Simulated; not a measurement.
# Run report: Si2H4ClF (charge +1), geometry relaxation

Si2H4ClF, charge +1, multiplicity 2, computed with r2SCAN/def2-SVP, UKS.

The geometry comes from this level: PBE0-D4/def2-TZVP. Figures and captions count atoms from 1; the log counts them from 0 in places.

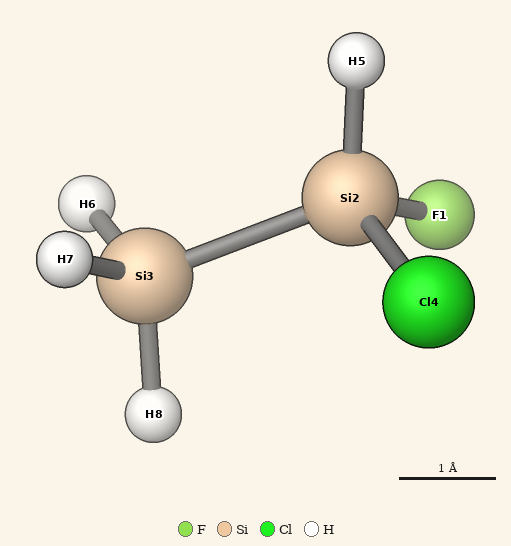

The input geometry (ball-and-stick view, seen at a tilt; atoms are numbered from 1 in the order of the input). Bond lengths as drawn: Cl–Si 2.05 Å, F–Si 1.60 Å, H–Si 1.48 to 1.49 Å and Si–Si 2.34 Å.

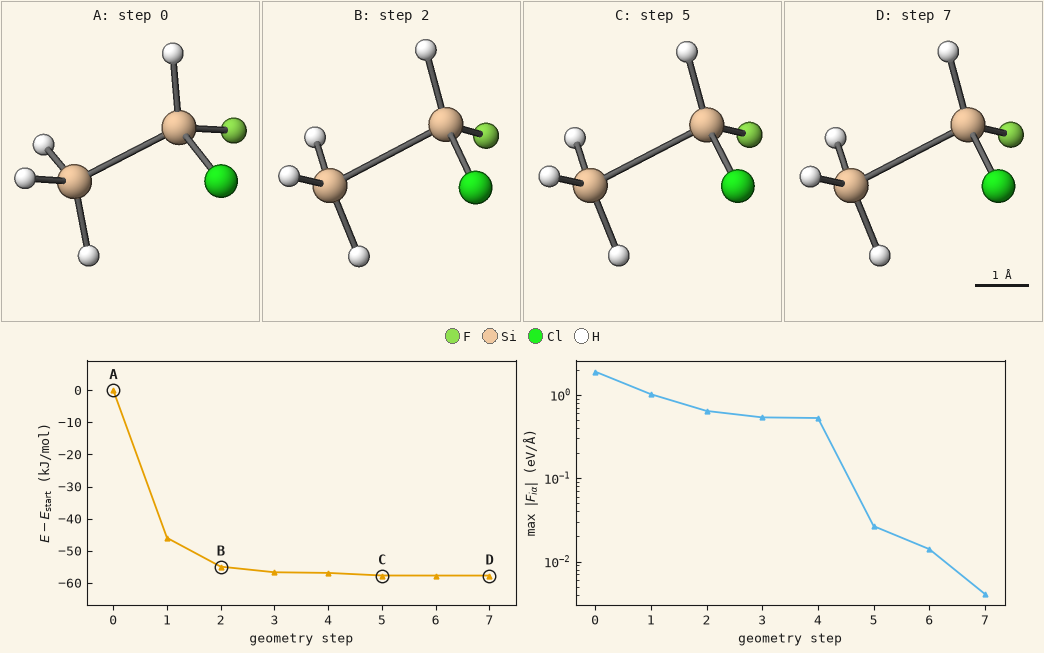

Frames of the relaxation (ball-and-stick view, seen at a tilt) above the curves, on which the letters mark them (the first geometry is step 0 here and step 1 in the log).

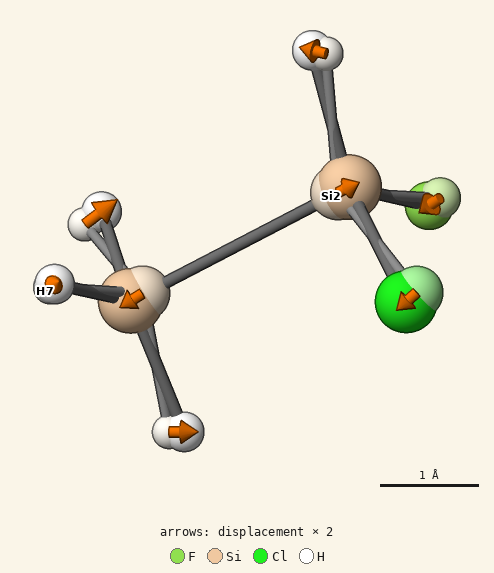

Start (faint) and end (solid) with the displacements as orange arrows, magnified 2 times (ball-and-stick view, seen at a tilt). The two geometries are laid on each other by the best rigid fit. Over 7 geometry steps the energy falls by 57.7 kJ/mol. The largest force component goes from 1.9 to 0.0041 eV/Å. The atom that moves furthest after the best rigid fit is H6 (0.22 Å). By element the largest moves are H 0.22 Å, F 0.17 Å, Cl 0.15 Å, Si 0.14 Å. Distances before and after: Si2–Si3 2.339 → 2.614 Å, Si2–Cl4 2.049 → 2.001 Å. Among the angles that change: Si2–Si3–H6 110.0° → 95.9°, Cl4–Si2–H5 107.3° → 118.5°, Si2–Si3–H8 109.2° → 98.2°. (Atoms are counted from 1 in the order of the input.)

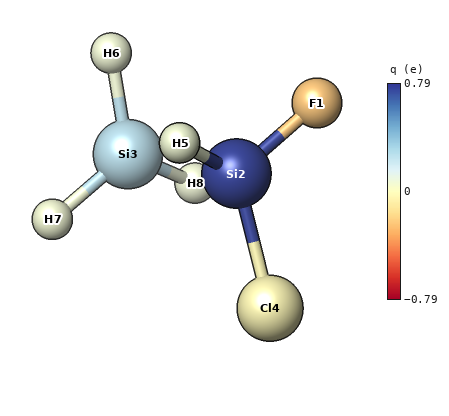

Mulliken charges, as the colour of each atom (ball-and-stick view, seen at a tilt; atoms are numbered from 1 in the order of the input). By element: F −0.24, Si +0.28 to +0.76, Cl −0.03 and H +0.05 to +0.06 e.

The input and output of the run follow.

Input file:
```yaml
crystal:
  periodic: [false, false, false]
  atoms:
    - {symbol: F, position_ang: [-1.329000, 1.796800, 0.161200]}
    - {symbol: Si, position_ang: [-0.382900, 0.812800, -0.667700]}
    - {symbol: Si, position_ang: [0.539000, -0.793000, 0.761300]}
    - {symbol: Cl, position_ang: [-1.534100, -0.130100, -2.075900]}
    - {symbol: H, position_ang: [0.596600, 1.655400, -1.392300]}
    - {symbol: H, position_ang: [1.355700, -0.131100, 1.812300]}
    - {symbol: H, position_ang: [1.403500, -1.693800, -0.044400]}
    - {symbol: H, position_ang: [-0.556600, -1.574100, 1.389600]}
basis:
  gaussian:
    orbitals: def2-SVP
total_charge: 1
magnetization:
  spin_polarized: true
  initial_magnetization: 1
hamiltonian:
  xc: {name: r2SCAN}
relax: {}
```

Command:
```bash
dft run in.yaml --threads 1 --pin off --max-ram 3480MiB --events-out events.jsonl --progress --plain --runs-dir runs
```

Log:
```
The last accepted step is kept in runs//last_step.txt (removed where the run ends without a failure and the disk answers)
Functional definition: r2SCAN
  name "r2SCAN"
  parameter k0 = 0.174
  parameter k1 = 0.065
  parameter a1 = 4.9479
  exchange = r2scan_x(k0 = k0, k1 = k1, a1 = a1)
  correlation = r2scan_c
967 factors; their error is unknown
mean field evaluation 1: about -31032.4786 eV, gradient 4.0e1 eV
mean field evaluation 2: about -30972.7426 eV, gradient 1.3e2 eV
mean field evaluation 4: about -31037.7857 eV, gradient 4.6e0 eV
mean field evaluation 8: about -31037.9123 eV, gradient 2.4e-1 eV
mean field evaluation 16: about -31037.8290 eV, gradient 6.0e-4 eV
mean field evaluation 32: about -31037.2124 eV, gradient 3.1e0 eV
mean field -31037.82902930 eV, -1140.6191786306 hartree, gradient 5.5e-5 eV, S^2 0.754523; 3 other end points of the search recorded, 0 dependent functions left out
the calculation of the forces begins
reference -31037.82903955 eV, -1140.6191790073 hartree; 29, 28 occupied and 59, 60 virtual orbitals, 967 factors
relax step   1: F+E_penalty+E_count = -31037.82902930 eV  Δ(F+E_penalty+E_count) = +0.000e0 eV  max|allowed force component| = 1.900e0 eV/Å  Δτ_max = 0.0000 Å  (76 SCF iters, accepted)
these checks for a lower state are left out or cut short: starts, cluster_reference, orbital_swaps, neighbouring_geometries, increment
967 factors; their error is unknown
mean field -31038.30549038 eV, -1140.6366882525 hartree, gradient 1.4e-5 eV, S^2 0.754025; 0 other end points of the search recorded, 0 dependent functions left out
the calculation of the forces begins
reference -31038.30550067 eV, -1140.6366886305 hartree; 29, 28 occupied and 59, 60 virtual orbitals, 967 factors
relax step   2: F+E_penalty+E_count = -31038.30549038 eV  Δ(F+E_penalty+E_count) = -4.765e-1 eV  max|allowed force component| = 1.018e0 eV/Å  Δτ_max = 0.1916 Å  (42 SCF iters, accepted)
these checks for a lower state are left out or cut short: starts, cluster_reference, orbital_swaps, neighbouring_geometries, increment
967 factors; their error is unknown
mean field -31038.39837969 eV, -1140.6401018716 hartree, gradient 1.9e-5 eV, S^2 0.753565; 0 other end points of the search recorded, 0 dependent functions left out
the calculation of the forces begins
reference -31038.39839003 eV, -1140.6401022516 hartree; 29, 28 occupied and 59, 60 virtual orbitals, 967 factors
relax step   3: F+E_penalty+E_count = -31038.39837969 eV  Δ(F+E_penalty+E_count) = -9.289e-2 eV  max|allowed force component| = 6.413e-1 eV/Å  Δτ_max = 0.1159 Å  (39 SCF iters, accepted)
these checks for a lower state are left out or cut short: starts, cluster_reference, orbital_swaps, neighbouring_geometries, increment
967 factors; their error is unknown
mean field -31038.41651637 eV, -1140.6407683821 hartree, gradient 1.1e-5 eV, S^2 0.753571; 0 other end points of the search recorded, 0 dependent functions left out
the calculation of the forces begins
reference -31038.41652671 eV, -1140.6407687623 hartree; 29, 28 occupied and 59, 60 virtual orbitals, 967 factors
relax step   4: F+E_penalty+E_count = -31038.41651637 eV  Δ(F+E_penalty+E_count) = -1.814e-2 eV  max|allowed force component| = 5.366e-1 eV/Å  Δτ_max = 0.0909 Å  (34 SCF iters, accepted)
these checks for a lower state are left out or cut short: starts, cluster_reference, orbital_swaps, neighbouring_geometries, increment
967 factors; their error is unknown
mean field -31038.41859742 eV, -1140.6408448593 hartree, gradient 2.4e-5 eV, S^2 0.753531; 0 other end points of the search recorded, 0 dependent functions left out
the calculation of the forces begins
reference -31038.41860778 eV, -1140.6408452401 hartree; 29, 28 occupied and 59, 60 virtual orbitals, 967 factors
relax step   5: F+E_penalty+E_count = -31038.41859742 eV  Δ(F+E_penalty+E_count) = -2.081e-3 eV  max|allowed force component| = 5.274e-1 eV/Å  Δτ_max = 0.0465 Å  (34 SCF iters, accepted)
these checks for a lower state are left out or cut short: starts, cluster_reference, orbital_swaps, neighbouring_geometries, increment
967 factors; their error is unknown
mean field evaluation 64: about -31038.5079 eV, gradient 1.2e0 eV
mean field -31038.42695828 eV, -1140.6411521153 hartree, gradient 1.6e-5 eV, S^2 0.753552; 0 other end points of the search recorded, 0 dependent functions left out
the calculation of the forces begins
reference -31038.42696861 eV, -1140.6411524950 hartree; 29, 28 occupied and 59, 60 virtual orbitals, 967 factors
relax step   6: F+E_penalty+E_count = -31038.42695828 eV  Δ(F+E_penalty+E_count) = -8.361e-3 eV  max|allowed force component| = 2.662e-2 eV/Å  Δτ_max = 0.0208 Å  (34 SCF iters, accepted)
these checks for a lower state are left out or cut short: starts, cluster_reference, orbital_swaps, neighbouring_geometries, increment
967 factors; their error is unknown
mean field -31038.42711584 eV, -1140.6411579054 hartree, gradient 1.7e-5 eV, S^2 0.753543; 0 other end points of the search recorded, 0 dependent functions left out
the calculation of the forces begins
reference -31038.42712618 eV, -1140.6411582855 hartree; 29, 28 occupied and 59, 60 virtual orbitals, 967 factors
relax step   7: F+E_penalty+E_count = -31038.42711584 eV  Δ(F+E_penalty+E_count) = -1.576e-4 eV  max|allowed force component| = 1.409e-2 eV/Å  Δτ_max = 0.0094 Å  (29 SCF iters, accepted)
these checks for a lower state are left out or cut short: starts, cluster_reference, orbital_swaps, neighbouring_geometries, increment
967 factors; their error is unknown
mean field -31038.42713906 eV, -1140.6411587589 hartree, gradient 1.7e-5 eV, S^2 0.753541; 0 other end points of the search recorded, 0 dependent functions left out
the calculation of the forces begins
reference -31038.42714940 eV, -1140.6411591389 hartree; 29, 28 occupied and 59, 60 virtual orbitals, 967 factors
relax step   8: F+E_penalty+E_count = -31038.42713906 eV  Δ(F+E_penalty+E_count) = -2.322e-5 eV  max|allowed force component| = 4.069e-3 eV/Å  Δτ_max = 0.0038 Å  (29 SCF iters, accepted)
967 factors; their error is unknown
mean field evaluation 96: about -31038.4271 eV, gradient 2.8e-3 eV
mean field -31038.42713906 eV, -1140.6411587589 hartree, gradient 1.7e-5 eV, S^2 0.753541; 1 other end points of the search recorded, 0 dependent functions left out
the calculation of the forces begins
reference -31038.42714940 eV, -1140.6411591389 hartree; 29, 28 occupied and 59, 60 virtual orbitals, 967 factors
Total energy: -31038.42714940 eV, -1140.6411591389 hartree
Atom 0 at    -1.292893     1.714180     0.305995 Å, force    -0.000664     0.000008    -0.000204 eV/Å
Atom 1 at    -0.437591     0.895554    -0.760047 Å, force    -0.003381    -0.003214    -0.001212 eV/Å
Atom 2 at     0.588771    -0.910235     0.826558 Å, force     0.000026     0.001590     0.000689 eV/Å
Atom 3 at    -1.508070    -0.251167    -2.002402 Å, force     0.004069     0.002335     0.003581 eV/Å
Atom 4 at     0.726232     1.628947    -1.302919 Å, force     0.000180    -0.000204    -0.000743 eV/Å
Atom 5 at     1.300104     0.049254     1.707806 Å, force     0.000224    -0.001554    -0.000620 eV/Å
Atom 6 at     1.392683    -1.681784    -0.150624 Å, force    -0.000791    -0.000011    -0.000245 eV/Å
Atom 7 at    -0.677037    -1.501849     1.319734 Å, force     0.000338     0.001050    -0.001246 eV/Å
Dipole moment:     0.725455    -0.284881     0.277878 e Å
```

Trajectory as extended XYZ (Å, eV, eV/Å), 8 frames, from step=1 to step=8:
```
8
Properties=species:S:1:pos:R:3:forces:R:3 step=1 energy=-31037.82903
F    -1.3290    1.7968    0.1612    0.1104  -0.1460   0.4147
Si   -0.3829    0.8128   -0.6677   -1.5273   1.2003  -1.3419
Si    0.5390   -0.7930    0.7613    1.0449  -1.8997   1.4712
Cl   -1.5341   -0.1301   -2.0759    0.3512  -0.1853   0.3418
H     0.5966    1.6554   -1.3923    0.6235  -0.0366  -0.0229
H     1.3557   -0.1311    1.8123   -0.0904   0.5952  -0.1607
H     1.4035   -1.6938   -0.0444   -0.0760   0.2168  -0.4700
H    -0.5566   -1.5741    1.3896   -0.4362   0.2553  -0.2322
8
Properties=species:S:1:pos:R:3:forces:R:3 step=2 energy=-31038.30549
F    -1.2822    1.7462    0.2889    0.2326  -0.4234  -0.1536
Si   -0.4097    0.8205   -0.6938   -0.6702   1.0183  -0.8610
Si    0.5710   -0.8714    0.7987    0.3813  -0.5764   0.7315
Cl   -1.5153   -0.2470   -2.0271    0.3186   0.1588   0.4716
H     0.7052    1.6182   -1.3197   -0.0920  -0.3200   0.2230
H     1.3138    0.0459    1.7522   -0.2855  -0.2472  -0.4003
H     1.3978   -1.6577   -0.1774   -0.1915   0.1919   0.1724
H    -0.6883   -1.5118    1.3222    0.3067   0.1981  -0.1837
8
Properties=species:S:1:pos:R:3:forces:R:3 step=3 energy=-31038.39838
F    -1.2649    1.6825    0.3524    0.3590  -0.3515  -0.6408
Si   -0.4306    0.8902   -0.7840    0.0221   0.5308   0.6413
Si    0.5754   -0.9042    0.8176    0.0434   0.0797   0.1858
Cl   -1.5110   -0.2804   -1.9884   -0.0440   0.0460  -0.0832
H     0.7538    1.6477   -1.3117   -0.3841  -0.2004   0.0713
H     1.2823    0.0782    1.7105   -0.1452  -0.2499  -0.2106
H     1.3899   -1.6716   -0.1684   -0.0837   0.0598   0.1350
H    -0.7028   -1.4996    1.3162    0.2324   0.0856  -0.0988
8
Properties=species:S:1:pos:R:3:forces:R:3 step=4 energy=-31038.41652
F    -1.3049    1.7426    0.2971    0.3951  -0.4138  -0.4267
Si   -0.4347    0.8923   -0.7614   -0.2507   0.5366   0.3944
Si    0.5932   -0.9214    0.8286   -0.0048   0.0457   0.0574
Cl   -1.5153   -0.2500   -1.9967   -0.0033  -0.0402  -0.0195
H     0.7249    1.6457   -1.3148   -0.1164  -0.1293   0.0702
H     1.3004    0.0456    1.7167   -0.0551  -0.0815  -0.0783
H     1.4053   -1.6946   -0.1461   -0.0433   0.0437   0.0398
H    -0.6768   -1.5174    1.3206    0.0785   0.0387  -0.0373
8
Properties=species:S:1:pos:R:3:forces:R:3 step=5 energy=-31038.41860
F    -1.2897    1.7011    0.3116   -0.3354   0.3931   0.4450
Si   -0.4446    0.9058   -0.7543    0.3622  -0.4746  -0.5274
Si    0.5911   -0.9099    0.8292    0.0022  -0.0020  -0.0147
Cl   -1.5163   -0.2279   -2.0103    0.0036   0.0074   0.0402
H     0.7272    1.6081   -1.3213   -0.0176   0.0584   0.0645
H     1.2939    0.0569    1.7131   -0.0206  -0.0280  -0.0215
H     1.4063   -1.6823   -0.1410   -0.0252   0.0260   0.0232
H    -0.6757   -1.5089    1.3172    0.0308   0.0197  -0.0093
8
Properties=species:S:1:pos:R:3:forces:R:3 step=6 energy=-31038.42696
F    -1.2898    1.7101    0.3104    0.0168   0.0000  -0.0125
Si   -0.4365    0.8925   -0.7588   -0.0266   0.0124  -0.0095
Si    0.5881   -0.9071    0.8242    0.0058  -0.0226   0.0206
Cl   -1.5141   -0.2462   -2.0023    0.0073  -0.0013   0.0040
H     0.7299    1.6201   -1.3045   -0.0047   0.0077   0.0058
H     1.2941    0.0537    1.7084    0.0021   0.0007  -0.0037
H     1.3973   -1.6780   -0.1493   -0.0025   0.0021  -0.0005
H    -0.6768   -1.5023    1.3160    0.0018   0.0011  -0.0043
8
Properties=species:S:1:pos:R:3:forces:R:3 step=7 energy=-31038.42712
F    -1.2903    1.7134    0.3078   -0.0053   0.0035   0.0036
Si   -0.4374    0.8952   -0.7603    0.0141   0.0050  -0.0008
Si    0.5885   -0.9110    0.8265    0.0018   0.0047  -0.0011
Cl   -1.5096   -0.2492   -2.0023   -0.0046  -0.0064  -0.0045
H     0.7261    1.6287   -1.3049   -0.0049  -0.0044   0.0039
H     1.2970    0.0513    1.7071    0.0013  -0.0024   0.0002
H     1.3950   -1.6821   -0.1490   -0.0026  -0.0001   0.0009
H    -0.6770   -1.5034    1.3193    0.0002   0.0000  -0.0021
8
Properties=species:S:1:pos:R:3:forces:R:3 step=8 energy=-31038.42714
F    -1.2929    1.7142    0.3060   -0.0007   0.0000  -0.0002
Si   -0.4376    0.8956   -0.7600   -0.0034  -0.0032  -0.0012
Si    0.5888   -0.9102    0.8266    0.0000   0.0016   0.0007
Cl   -1.5081   -0.2512   -2.0024    0.0041   0.0023   0.0036
H     0.7262    1.6289   -1.3029    0.0002  -0.0002  -0.0007
H     1.3001    0.0493    1.7078    0.0002  -0.0016  -0.0006
H     1.3927   -1.6818   -0.1506   -0.0008   0.0000  -0.0002
H    -0.6770   -1.5018    1.3197    0.0003   0.0010  -0.0012
```

Key numbers:

```json
{"quantity": "outcome", "value": "converged"}
{"quantity": "total energy", "value": "−1140.641159 hartree"}
{"quantity": "basis functions", "value": "88"}
{"quantity": "largest force", "value": "0.006 eV/Å"}
{"quantity": "⟨S²⟩", "value": "0.754"}
{"quantity": "SCF solution under orbital rotations", "value": "stable"}
{"quantity": "hardware", "value": "1 thread of Arm Neoverse V2, 24 GiB of memory available, shared host"}
{"quantity": "wall time", "value": "1.7 min"}
{"quantity": "peak memory", "value": "0.2 GiB"}
```
